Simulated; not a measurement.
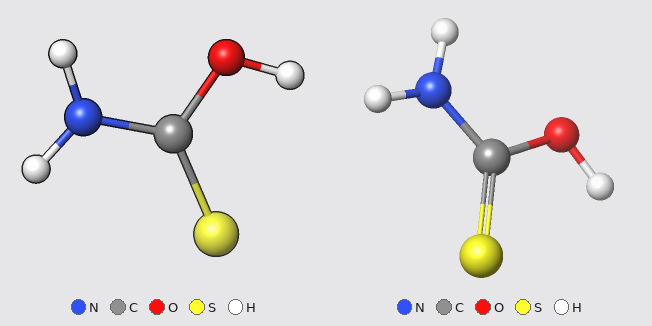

The same structure drawn twice, from different directions.

**Which formula does it have?**

CH₃NOS, 7 atoms: 1 carbon, 3 hydrogen, 1 nitrogen, 1 oxygen and 1 sulfur.

**How many bonds of each kind are drawn?**

2 N–H, 1 C–N, 1 C–O, 1 C–S, 1 O–H.

**Does it have rings?**

It has no ring.

The parts below concern this one geometry. Atoms keep their numbers from picture to picture. Computed geometry: PBE0-D4/def2-TZVP optimisation.

**Geometry**

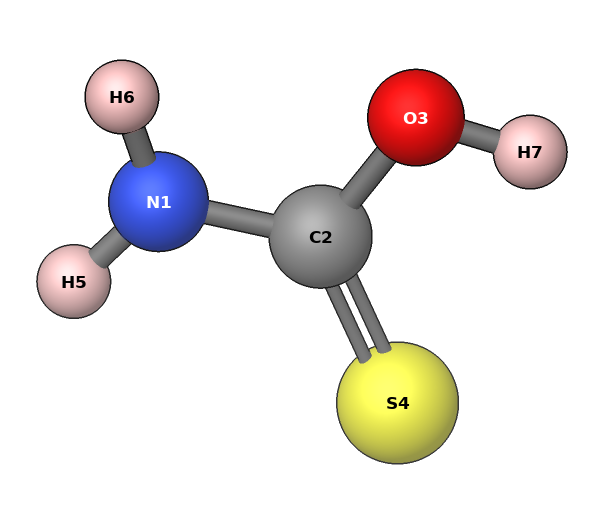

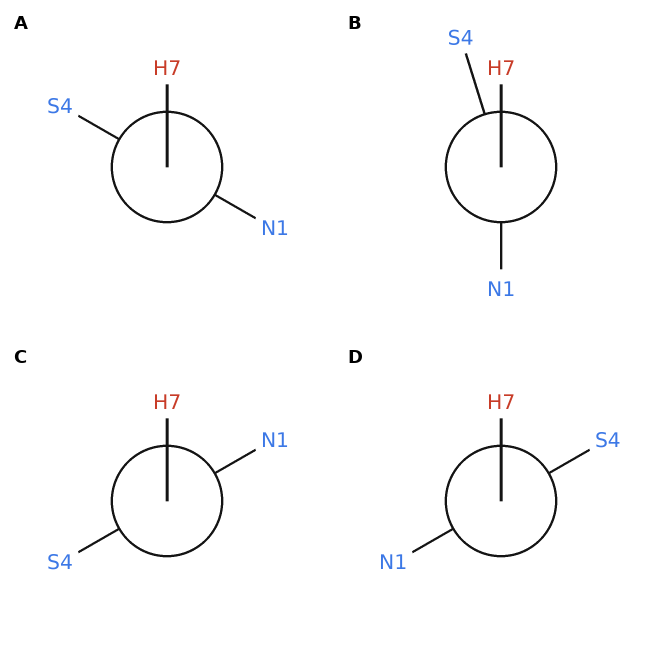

Distant atoms are faded towards the background colour. Bonds that would overlap in a projection are set slightly apart.

**Which Newman projection shows the view along O3–C2, with O3 in front?**

B. The torsion angle H7–O3–C2–S4 is 0°, synperiplanar (eclipsed).

**Thermal motion**

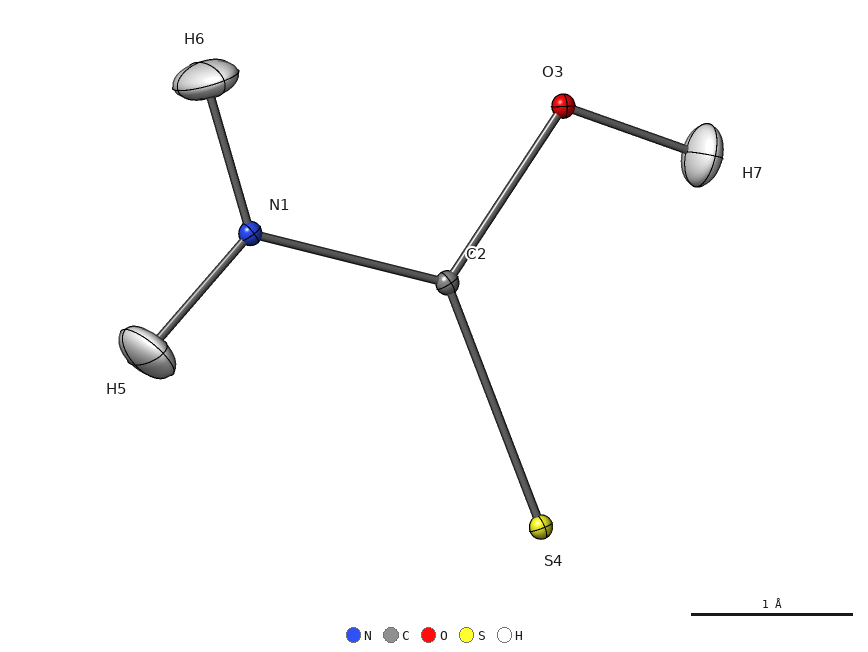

Displacement ellipsoids at the 50 % level, from the internal vibrations of the free molecule (harmonic, no overall translation or rotation; no half-axis is drawn under 0.075 Å). Vibrations computed with RKS PBE0-D4/def2-TZVP. Temperature: 200 K.

**Which atom moves most?**

H6, with U_eq = 0.0250 Å².

**Does H6 move more along its bond or across it?**

Across it: the root-mean-square amplitude is 0.074 Å along the bond and up to 0.232 Å across, since bending and torsion are softer than stretching.

Give the displacement parameters, one line for each set of equivalent atoms.

```
atom  U_eq (Å²)   rms amplitudes (Å)
  N1     0.0011  0.029, 0.034, 0.037
  C2     0.0013  0.032, 0.035, 0.042
  O3    0.00082  0.017, 0.029, 0.036
  S4    0.00028  0.006, 0.018, 0.022
  H5     0.0209  0.071, 0.131, 0.202
  H6     0.0250  0.074, 0.125, 0.232
  H7     0.0163  0.070, 0.129, 0.165
```

**Levels of theory compared**

Program: an electronic-structure code.

At this fixed geometry, give vertical IP (eV), HOMO energy (eV), dipole (D) at these levels: B3LYP-D4/def2-TZVPP; PBE-D4/def2-TZVPP; r2SCAN-D4/def2-TZVPP; ωB97M-V/def2-TZVPP.

| level | vertical IP (eV) | HOMO energy (eV) | dipole (D) |
| --- | --- | --- | --- |
| B3LYP-D4/def2-TZVPP | 8.93 | −6.27 | 3.26 |
| PBE-D4/def2-TZVPP | 8.84 | −5.29 | 3.27 |
| r2SCAN-D4/def2-TZVPP | 8.82 | −5.53 | 3.37 |
| ωB97M-V/def2-TZVPP | 8.91 | −8.71 | 3.31 |

**Charges**

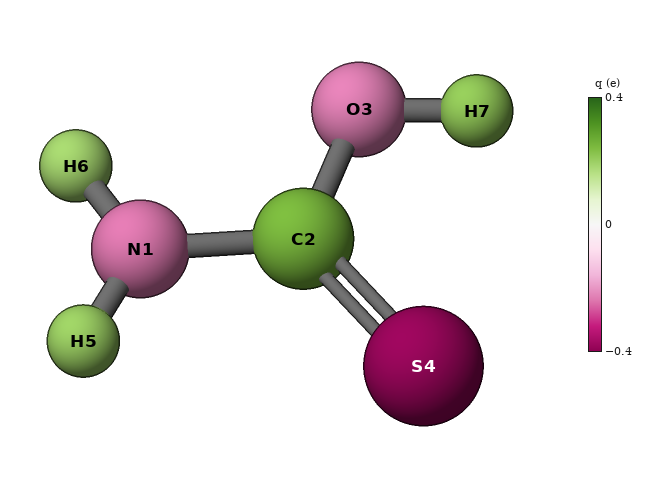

Atoms are coloured by their Mulliken charges. Method: RKS PBE-D4/def2-TZVPP.

Give the Mulliken charges atom by atom.

```json
{"atom": "N1", "value (e)": "−0.23"}
{"atom": "C2", "value (e)": "0.24"}
{"atom": "O3", "value (e)": "−0.23"}
{"atom": "S4", "value (e)": "−0.38"}
{"atom": "H5", "value (e)": "0.20"}
{"atom": "H6", "value (e)": "0.19"}
{"atom": "H7", "value (e)": "0.21"}
```

Mulliken values depend strongly on the basis set and can even reverse the polarity of a bond.

Cost: 10 timed runs behind this (inputs of 7 atoms) needed 1.1 to 78 s of wall time each (median 11 s), on 2 threads of Arm Neoverse V1. For example: PBE-D4/def2-TZVPP single point, 2.3 s; r2SCAN-D4/def2-TZVPP single point, 4.4 s; wB97M-V/def2-TZVPP single point, 9 s; B3LYP-D4/def2-TZVPP, 13 s; r2SCAN-D4/def2-TZVPP, 21 s; PBE0-D4/def2-TZVP vibrational analysis, 78 s. Launch command: `dft run in.yaml --threads 2 --pin off --events-out ev --progress --plain --max-ram 4352MiB`. The times give a sense of scale, and aren't a controlled comparison. The hosts were shared with other jobs. The program was a development build.
